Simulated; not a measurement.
# Which axis? Three views of PtS₂

PtS₂, tetragonal, space group P4₂/m (No. 84), with a = 5.449 Å and c = 3.800 Å. This is the relaxed structure, by PBE.

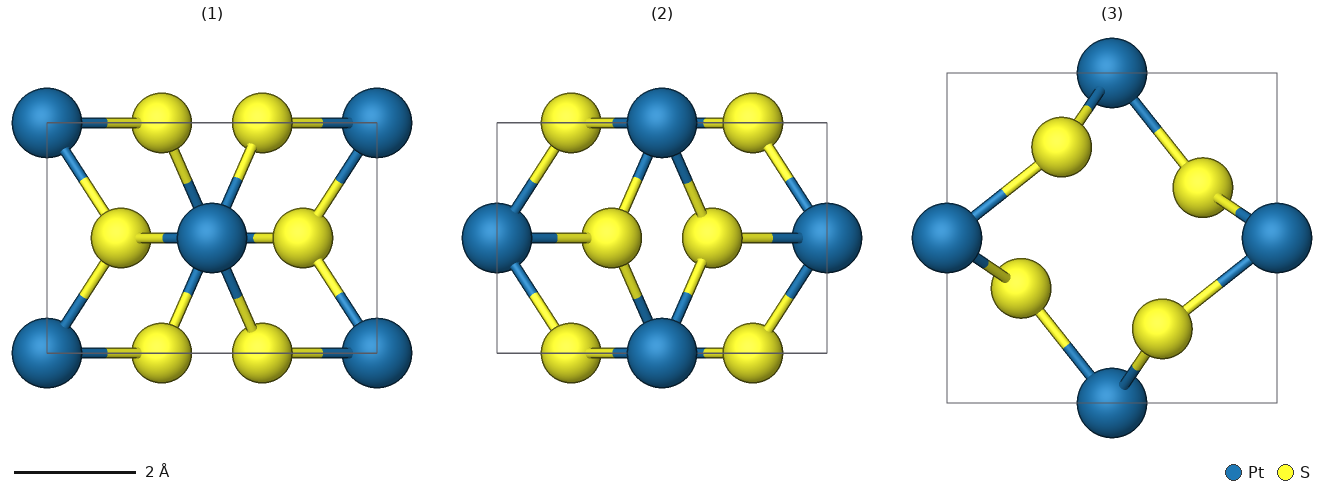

**Which panel looks down c?** Panel (3). Down c the outline of a tetragonal cell is a square, 5.45 Å on a side. The other two show rectangles of 5.45 by 3.80 Å.

Atoms that lie behind one another merge in such a view: the 12 balls drawn show at 10 places down a, 11 places down b and 8 places down c.

The structure was constructed for the calculation and doesn't come from an experiment.

Measured cost: 3.3 s on 8 threads of Arm Neoverse V2, shared host (cell relaxation, PBE, PtS2, 6 atoms, k-mesh 6×6×8, cutoff 420 eV).
